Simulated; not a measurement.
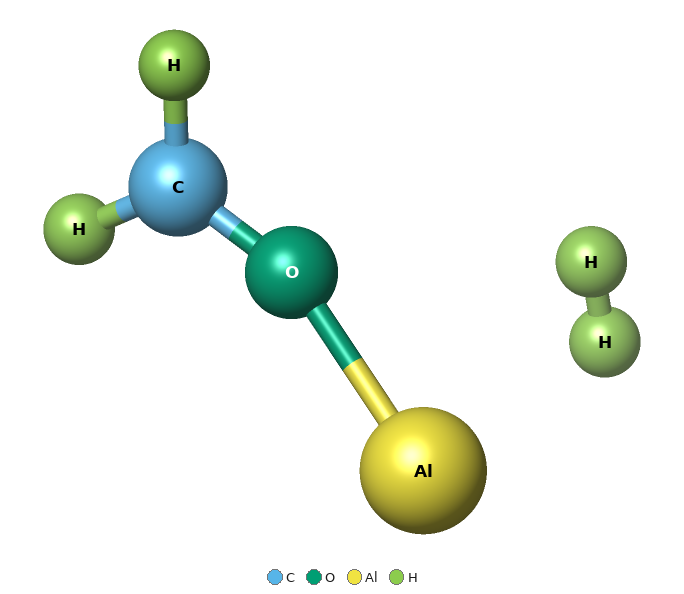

The species has charge +1 and is a spin singlet. The computed structure is the end point of a PBE0-D4/def2-TZVP optimisation. No frequency run is at hand to confirm it as a minimum. Method: RKS PBE0-D4/def2-TZVPP.

Computed properties:

The species is CH₄AlO⁺.
- HOMO energy (Kohn–Sham orbital): −12.66 eV
- LUMO energy (Kohn–Sham orbital): −7.91 eV
- HOMO–LUMO gap: 4.75 eV
- dispersion correction: −7.5 kJ/mol

The PBE0-D4/def2-TZVPP run behind this (7 atoms in its input) needed 1.8 s on 2 threads of Arm Neoverse V1. The host was shared, so the time is rough. The program was a development build.
